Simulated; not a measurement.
C2H2FNO: molecular dynamics (part 2 of 2)

The same run, continued: C2H2FNO; RKS r2SCAN/6-31G*. The geometry comes from this level: PBE0-D4/def2-TZVP.

Geometry of the input (Å):
```
N  -1.3154  -0.3597  0.3197
C  -0.1334  0.0377  0.3749
F  0.4678  0.5012  1.4664
C  0.7404  0.0219  -0.8448
O  1.8767  0.3915  -0.8422
H  -1.7935  -0.2939  1.2176
H  0.2185  -0.3667  -1.7373
```

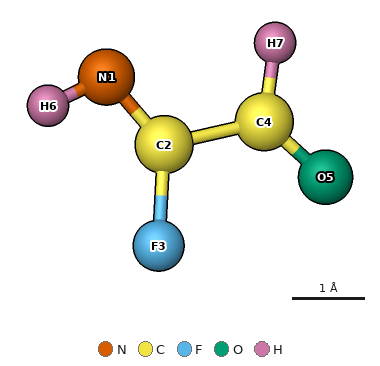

*The geometry at step 20 of the log (ball-and-stick view, seen at a tilt; atoms are numbered from 1 in the order of the input).*

### Trajectory as extended XYZ, continued
```
7
Properties=species:S:1:pos:R:3:forces:R:3 step=9 time_fs=9.0 energy=-8354.57998 temperature=917.6
N    -1.3039   -0.3779    0.2855   -1.1467   0.2486   0.2334
C    -0.1154    0.0340    0.4304   -2.2313  -1.1680  -2.3817
F     0.4860    0.5062    1.4293    1.5044   1.5288   3.8335
C     0.7029    0.0491   -0.7827    1.4148  -0.4564  -1.7244
O     1.8838    0.3799   -0.8503   -1.4076  -0.2053   0.3044
H    -2.0426   -0.2872    1.0243    1.4103  -0.1199  -0.2231
H     0.0859   -0.3131   -1.6432    0.4562   0.1723  -0.0421
7
Properties=species:S:1:pos:R:3:forces:R:3 step=10 time_fs=10.0 energy=-8354.51912 temperature=816.2
N    -1.3188   -0.3828    0.2825    3.0412   0.4335  -2.2848
C    -0.1077    0.0337    0.4282   -3.5308  -1.4825  -2.0958
F     0.4917    0.5104    1.4341    1.2255   1.3053   3.4024
C     0.6963    0.0488   -0.7796    2.1900  -0.2183  -1.8317
O     1.8853    0.3794   -0.8507   -1.8153  -0.3185   0.3556
H    -1.9871   -0.2939    0.9728   -1.3936   0.2011   2.6030
H     0.0915   -0.3004   -1.6428    0.2830   0.0795  -0.1487
7
Properties=species:S:1:pos:R:3:forces:R:3 step=11 time_fs=11.0 energy=-8354.26188 temperature=488.9
N    -1.3316   -0.3874    0.2778    6.6325   0.4095  -4.9421
C    -0.1028    0.0322    0.4242   -4.2476  -1.5423  -1.5579
F     0.4980    0.5152    1.4406    0.8376   0.9869   2.7675
C     0.6915    0.0482   -0.7780    2.7676  -0.0097  -1.8721
O     1.8858    0.3787   -0.8509   -2.0323  -0.3834   0.4002
H    -1.9448   -0.2986    0.9461   -4.0462   0.5655   5.5016
H     0.0998   -0.2870   -1.6438    0.0884  -0.0266  -0.2972
7
Properties=species:S:1:pos:R:3:forces:R:3 step=12 time_fs=12.0 energy=-8354.38702 temperature=647.8
N    -1.3398   -0.3917    0.2698    6.0263   0.6785  -3.8044
C    -0.1014    0.0294    0.4190   -4.3446  -1.3590  -0.8529
F     0.5048    0.5206    1.4485    0.3906   0.6144   2.0156
C     0.6889    0.0477   -0.7779    3.0712   0.1386  -1.8748
O     1.8850    0.3777   -0.8508   -2.0515  -0.3990   0.4336
H    -1.9413   -0.2980    0.9722   -3.0135   0.4446   4.5089
H     0.1089   -0.2738   -1.6477   -0.0785  -0.1180  -0.4261
7
Properties=species:S:1:pos:R:3:forces:R:3 step=13 time_fs=13.0 energy=-8354.64655 temperature=1009.9
N    -1.3439   -0.3956    0.2591    3.1506   1.1167  -0.2366
C    -0.1034    0.0255    0.4132   -3.9776  -1.0183  -0.1122
F     0.5117    0.5263    1.4575   -0.0737   0.2251   1.2314
C     0.6888    0.0472   -0.7793    3.0411   0.1998  -1.8796
O     1.8830    0.3765   -0.8505   -1.8742  -0.3655   0.4546
H    -1.9666   -0.2931    1.0413   -0.0933   0.0127   1.0104
H     0.1173   -0.2618   -1.6557   -0.1730  -0.1705  -0.4680
7
Properties=species:S:1:pos:R:3:forces:R:3 step=14 time_fs=14.0 energy=-8354.62318 temperature=998.6
N    -1.3458   -0.3987    0.2483    1.1935   1.3363   2.3083
C    -0.1086    0.0208    0.4072   -3.3414  -0.6205   0.5239
F     0.5186    0.5321    1.4670   -0.5239  -0.1501   0.4849
C     0.6912    0.0470   -0.7822    2.6569   0.1647  -1.9028
O     1.8799    0.3751   -0.8499   -1.5040  -0.2831   0.4628
H    -1.9929   -0.2881    1.1202    1.6962  -0.2717  -1.4894
H     0.1240   -0.2513   -1.6681   -0.1773  -0.1757  -0.3877
7
Properties=species:S:1:pos:R:3:forces:R:3 step=15 time_fs=15.0 energy=-8354.47610 temperature=790.1
N    -1.3469   -0.4008    0.2391    0.2482   1.3529   3.5752
C    -0.1166    0.0157    0.4016   -2.5420  -0.2277   0.9517
F     0.5253    0.5378    1.4768   -0.9326  -0.4852  -0.1677
C     0.6957    0.0468   -0.7867    1.9492   0.0471  -1.9124
O     1.8759    0.3735   -0.8490   -0.9477  -0.1526   0.4557
H    -2.0029   -0.2857    1.1848    2.3347  -0.3889  -2.6960
H     0.1290   -0.2426   -1.6843   -0.1097  -0.1457  -0.2066
7
Properties=species:S:1:pos:R:3:forces:R:3 step=16 time_fs=16.0 energy=-8354.38936 temperature=661.5
N    -1.3478   -0.4021    0.2323   -0.2191   1.2603   4.1421
C    -0.1265    0.0103    0.3969   -1.6262   0.1364   1.1358
F     0.5315    0.5433    1.4866   -1.2843  -0.7666  -0.6995
C     0.7017    0.0467   -0.7926    0.9928  -0.1247  -1.8506
O     1.8713    0.3718   -0.8478   -0.2259   0.0215   0.4316
H    -1.9905   -0.2870    1.2236    2.3745  -0.4229  -3.1712
H     0.1330   -0.2352   -1.7024   -0.0117  -0.1040   0.0117
7
Properties=species:S:1:pos:R:3:forces:R:3 step=17 time_fs=17.0 energy=-8354.42521 temperature=714.6
N    -1.3489   -0.4025    0.2284   -0.4481   1.1016   4.2879
C    -0.1378    0.0050    0.3930   -0.6222   0.4669   1.0887
F     0.5370    0.5484    1.4959   -1.5760  -0.9930  -1.1086
C     0.7086    0.0465   -0.8001   -0.1004  -0.3160  -1.6740
O     1.8665    0.3701   -0.8464    0.6112   0.2265   0.3918
H    -1.9554   -0.2923    1.2320    2.0609  -0.4140  -3.1843
H     0.1369   -0.2289   -1.7204    0.0745  -0.0720   0.1986
7
Properties=species:S:1:pos:R:3:forces:R:3 step=18 time_fs=18.0 energy=-8354.55649 temperature=905.5
N    -1.3503   -0.4021    0.2274   -0.3908   0.8788   3.9086
C    -0.1496    0.0002    0.3900    0.4376   0.7650   0.8443
F     0.5417    0.5529    1.5048   -1.8127  -1.1713  -1.4097
C     0.7153    0.0461   -0.8089   -1.1862  -0.4892  -1.3737
O     1.8621    0.3686   -0.8448    1.4730   0.4386   0.3412
H    -1.9006   -0.3016    1.2100    1.3587  -0.3599  -2.6180
H     0.1415   -0.2232   -1.7365    0.1205  -0.0619   0.3072
7
Properties=species:S:1:pos:R:3:forces:R:3 step=19 time_fs=19.0 energy=-8354.65536 temperature=1033.2
N    -1.3519   -0.4011    0.2291    0.2183   0.5640   2.4680
C    -0.1610   -0.0041    0.3877    1.5059   1.0341   0.4552
F     0.5455    0.5569    1.5128   -2.0032  -1.3133  -1.6285
C     0.7211    0.0452   -0.8188   -2.0985  -0.6040  -0.9717
O     1.8586    0.3673   -0.8429    2.2297   0.6225   0.2864
H    -1.8328   -0.3144    1.1629    0.0335  -0.2262  -0.9279
H     0.1472   -0.2182   -1.7497    0.1144  -0.0770   0.3186
7
Properties=species:S:1:pos:R:3:forces:R:3 step=20 time_fs=20.0 energy=-8354.50404 temperature=795.2
N    -1.3534   -0.3997    0.2325    1.5615   0.1443  -0.6850
C    -0.1712   -0.0075    0.3858    2.5202   1.2839   0.0112
F     0.5483    0.5602    1.5201   -2.1533  -1.4306  -1.7959
C     0.7252    0.0439   -0.8295   -2.6794  -0.6231  -0.5061
O     1.8565    0.3664   -0.8409    2.7377   0.7379   0.2319
H    -1.7647   -0.3293    1.1069   -2.0455   0.0020   2.5076
H     0.1540   -0.2138   -1.7598    0.0587  -0.1143   0.2362
7
Properties=species:S:1:pos:R:3:forces:R:3 step=21 time_fs=21.0 energy=-8354.17196 temperature=350.5
N    -1.3538   -0.3982    0.2355    2.6148  -0.2116  -3.9026
C    -0.1794   -0.0099    0.3838    3.4045   1.5269  -0.3444
F     0.5500    0.5628    1.5265   -2.2544  -1.5263  -1.9351
C     0.7272    0.0420   -0.8406   -2.8255  -0.5248  -0.0147
O     1.8560    0.3660   -0.8387    2.8850   0.7527   0.1757
H    -1.7161   -0.3442    1.0749   -3.7922   0.1493   5.9391
H     0.1614   -0.2106   -1.7677   -0.0323  -0.1661   0.0821
7
Properties=species:S:1:pos:R:3:forces:R:3 step=22 time_fs=22.0 energy=-8354.22811 temperature=404.8
N    -1.3525   -0.3969    0.2357    1.4623  -0.3056  -2.6736
C    -0.1849   -0.0111    0.3816    4.0599   1.7517  -0.4666
F     0.5505    0.5646    1.5318   -2.2895  -1.5933  -2.0574
C     0.7269    0.0398   -0.8518   -2.5279  -0.3156   0.4637
O     1.8572    0.3660   -0.8364    2.6379   0.6572   0.1093
H    -1.7038   -0.3577    1.0998   -3.2095   0.0257   4.7260
H     0.1685   -0.2090   -1.7747   -0.1331  -0.2201  -0.1015
7
Properties=species:S:1:pos:R:3:forces:R:3 step=23 time_fs=23.0 energy=-8354.43997 temperature=694.5
N    -1.3501   -0.3958    0.2342   -0.7023  -0.3759   1.1463
C    -0.1870   -0.0109    0.3790    4.3626   1.9046  -0.3447
F     0.5499    0.5656    1.5362   -2.2665  -1.6329  -2.1784
C     0.7246    0.0372   -0.8625   -1.8793  -0.0325   0.8749
O     1.8601    0.3664   -0.8341    2.0511   0.4676   0.0264
H    -1.7223   -0.3709    1.1699   -1.3555  -0.0712   0.7270
H     0.1743   -0.2094   -1.7828   -0.2101  -0.2597  -0.2516
7
Properties=species:S:1:pos:R:3:forces:R:3 step=24 time_fs=24.0 energy=-8354.40609 temperature=665.1
N    -1.3482   -0.3949    0.2334   -2.0240  -0.4866   3.6400
C    -0.1857   -0.0091    0.3761    4.2342   1.9319  -0.1049
F     0.5481    0.5658    1.5394   -2.2076  -1.6531  -2.3066
C     0.7207    0.0347   -0.8725   -1.0360   0.2727   1.1645
O     1.8641    0.3671   -0.8317    1.2469   0.2195  -0.0746
H    -1.7537   -0.3848    1.2470    0.0188  -0.0152  -2.0156
H     0.1781   -0.2124   -1.7932   -0.2324  -0.2692  -0.3028
7
Properties=species:S:1:pos:R:3:forces:R:3 step=25 time_fs=25.0 energy=-8354.27014 temperature=473.1
N    -1.3477   -0.3944    0.2351   -2.3403  -0.5155   4.6380
C    -0.1810   -0.0058    0.3732    3.6779   1.8134   0.1291
F     0.5453    0.5652    1.5415   -2.1226  -1.6553  -2.4305
C     0.7161    0.0324   -0.8816   -0.1610   0.5521   1.3112
O     1.8690    0.3679   -0.8294    0.3733  -0.0444  -0.1923
H    -1.7850   -0.3989    1.3047    0.7603   0.0903  -3.2345
H     0.1797   -0.2179   -1.8066   -0.1878  -0.2406  -0.2209
7
Properties=species:S:1:pos:R:3:forces:R:3 step=26 time_fs=26.0 energy=-8354.20967 temperature=385.2
N    -1.3488   -0.3942    0.2400   -1.9747  -0.4235   4.8465
C    -0.1734   -0.0010    0.3703    2.7695   1.5622   0.3028
F     0.5413    0.5636    1.5423   -2.0109  -1.6358  -2.5323
C     0.7113    0.0305   -0.8897    0.6237   0.7742   1.3392
O     1.8740    0.3687   -0.8272   -0.4402  -0.2866  -0.3210
H    -1.8090   -0.4121    1.3316    1.1228   0.1880  -3.6111
H     0.1794   -0.2257   -1.8221   -0.0903  -0.1785  -0.0240
7
Properties=species:S:1:pos:R:3:forces:R:3 step=27 time_fs=27.0 energy=-8354.28619 temperature=501.1
N    -1.3512   -0.3943    0.2483   -1.1704  -0.2339   4.5728
C    -0.1635    0.0050    0.3677    1.6269   1.2109   0.4138
F     0.5363    0.5613    1.5418   -1.8692  -1.5898  -2.5965
C     0.7070    0.0292   -0.8967    1.2563   0.9284   1.3045
O     1.8788    0.3693   -0.8252   -1.1067  -0.4819  -0.4513
H    -1.8222   -0.4235    1.3238    1.2363   0.2637  -3.4707
H     0.1783   -0.2353   -1.8378    0.0267  -0.0974   0.2274
7
Properties=species:S:1:pos:R:3:forces:R:3 step=28 time_fs=28.0 energy=-8354.47230 temperature=776.6
N    -1.3545   -0.3946    0.2597    0.0118   0.0268   3.6786
C    -0.1523    0.0120    0.3655    0.3725   0.7965   0.4815
F     0.5304    0.5582    1.5400   -1.6940  -1.5129  -2.6110
C     0.7037    0.0287   -0.9026    1.7186   1.0179   1.2666
O     1.8829    0.3696   -0.8235   -1.5811  -0.6171  -0.5727
H    -1.8236   -0.4324    1.2828    1.0442   0.3045  -2.7034
H     0.1775   -0.2457   -1.8513    0.1280  -0.0157   0.4603
7
Properties=species:S:1:pos:R:3:forces:R:3 step=29 time_fs=29.0 energy=-8354.63768 temperature=1006.3
N    -1.3577   -0.3948    0.2736    1.7593   0.3607   1.5932
C    -0.1408    0.0196    0.3636   -0.8856   0.3544   0.5337
F     0.5236    0.5543    1.5369   -1.4845  -1.4020  -2.5679
C     0.7018    0.0290   -0.9075    2.0109   1.0499   1.2674
O     1.8861    0.3696   -0.8221   -1.8486  -0.6875  -0.6748
H    -1.8150   -0.4383    1.2160    0.2597   0.2740  -0.7680
H     0.1779   -0.2563   -1.8604    0.1888   0.0507   0.6163
7
Properties=species:S:1:pos:R:3:forces:R:3 step=30 time_fs=30.0 energy=-8354.55847 temperature=880.7
N    -1.3598   -0.3949    0.2886    4.3408   0.7855  -2.2305
C    -0.1300    0.0275    0.3621   -2.0433  -0.0776   0.6072
F     0.5160    0.5496    1.5325   -1.2415  -1.2557  -2.4625
C     0.7015    0.0302   -0.9114    2.1346   1.0300   1.3266
O     1.8881    0.3691   -0.8211   -1.9115  -0.6936  -0.7497
H    -1.8039   -0.4416    1.1418   -1.4769   0.1206   2.8483
H     0.1801   -0.2665   -1.8636    0.1979   0.0909   0.6606
```

### Summary

```tsv
quantity	value
outcome	finished
mean temperature over the second half	690 K
trajectory	30 steps, 30 fs
ensemble	nve
temperature in the input	1500 K
time step	1 fs
potential energy (last step)	−8354.5585 eV
SCF solution under orbital rotations (last step)	stable
largest force (length of the vector) (last step)	4.943 eV/Å
dipole moment (last step)	2.05 D
hardware	2 threads of Arm Neoverse V1, 23 GiB of memory available, shared host
wall time	65 s (CPU time 2.1 min)
peak memory	0.15 GiB
```

### Notes

So short a trajectory is not equilibrated.
